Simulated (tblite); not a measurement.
Relaxed scan of CH$_{3}$F$_{4}$Si (charge −1)

- system: CH$_{3}$F$_{4}$Si, charge −1, SMILES C[Si-](F)(F)(F)F
- method: GFN2-xTB relaxed scan under a harmonic restraint, gas phase (tblite 0.8.0)

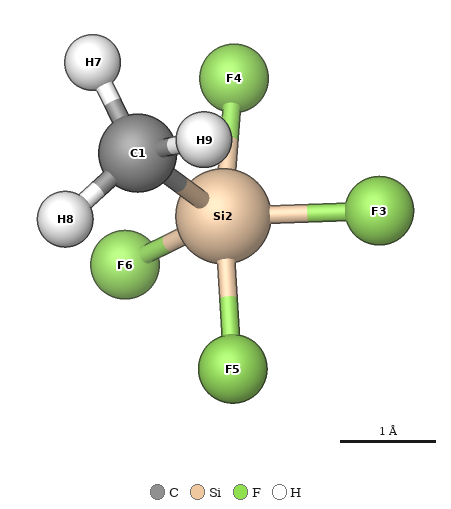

**Figure 1.** The structure as given in the input (ball-and-stick view, seen at an oblique angle; atoms are numbered from 1 in the order of the input). Bond lengths as drawn: C–H 1.08 to 1.09 Å, C–Si 1.90 Å and F–Si 1.65 to 1.68 Å.

The input
```
{"job": {"xc": "GFN2-xTB", "basis": "xTB", "coordinate": [["a", [2, 1, 3], 0.5], ["a", [2, 1, 4], 0.5], ["a", [2, 1, 0], -0.5], ["a", [2, 1, 5], -0.5]], "kind": "drive"}, "charge": -1, "multiplicity": 1}
C      1.108165     0.038437    -0.158584
Si    -0.772511    -0.029796     0.101123
F     -1.602859     0.862466    -1.009354
F     -0.905664     1.291460     1.135103
F     -1.072267    -1.366893    -0.876217
F     -1.203403    -0.972502     1.383033
H      1.594614     0.615487     0.620260
H      1.534914    -0.959047    -0.159818
H      1.343760     0.499160    -1.112683
```

The first line tells a small driver script what to run in tblite; the rest is the geometry in Å.

Launch command:
```bash
OMP_NUM_THREADS=1 python <driver script> task.json out
```

What the program printed
```
point  coordinate     E/eV
  0    -28.800     -674.55959
  1    -20.900     -674.51119
  2    -12.800     -674.44332
  3     -4.400     -674.37052
  4      4.200     -674.30610
  5     12.800     -674.26018
  6     21.500     -674.23791
  7     30.000     -674.23494
```

Key numbers

| quantity | value |
| --- | --- |
| outcome | converged |
| hardware | 1 CPU thread, shared host |
| wall time | 0.54 s |
| peak memory | 0.19 GiB |

Hardware: one thread of Intel Xeon Platinum 8488C. The machine was shared with other jobs.
